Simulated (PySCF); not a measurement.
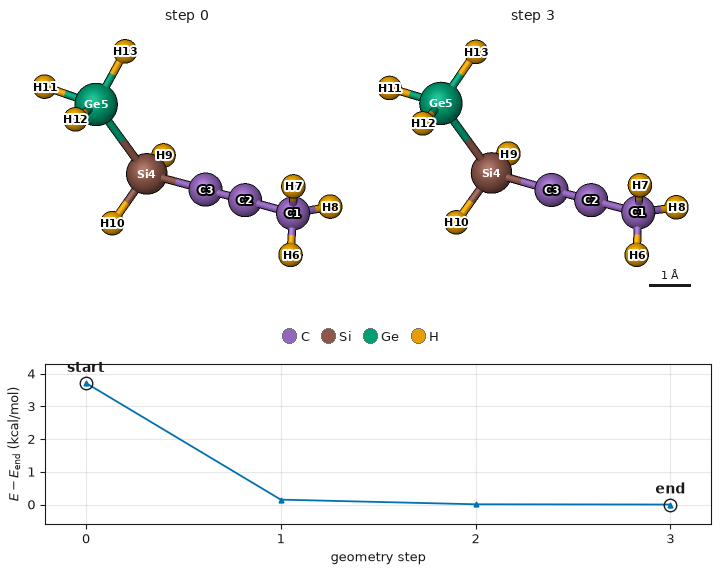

First and last geometry of a relaxation of C3H8GeSi, with the history of the run. Style: ball-and-stick. Shown from a free direction.

The start comes from GFN2-xTB. Its atoms were then displaced at random by about 0.01 Å.

Computed with PySCF, PBE0-D3(BJ)/def2-SVP geometry optimisation, gas phase. 

Read the history and describe the run.

It converged. The energy falls by 3.71 kcal/mol in 3 geometry steps. The atom that moves furthest after the best rigid fit is H13 (0.12 Å). Largest moves by element: H 0.12 Å, Ge 0.05 Å, C 0.04 Å, Si 0.04 Å. Some distances before and after: Si4–H9 1.457 → 1.495 Å, Ge5–H13 1.503 → 1.540 Å, Ge5–H11 1.511 → 1.541 Å, C3–Si4 1.795 → 1.825 Å. Among the angles between lasting bonds that change: Si4–Ge5–H13 116.8° → 110.6°, H11–Ge5–H12 102.4° → 108.3°, H11–Ge5–H13 102.7° → 108.3°.

| step | E − E(0), kcal/mol |
| --- | --- |
| 0 | 0.00 |
| 1 | -3.56 |
| 2 | -3.71 |
| 3 | -3.71 |

Timing: the PBE0-D3(BJ)/def2-SVP geometry optimisation behind this (13 atoms in its input) took 28 s on one thread of Arm Neoverse V1, with a peak memory of 0.54 GiB. The host was shared, so the time is rough.
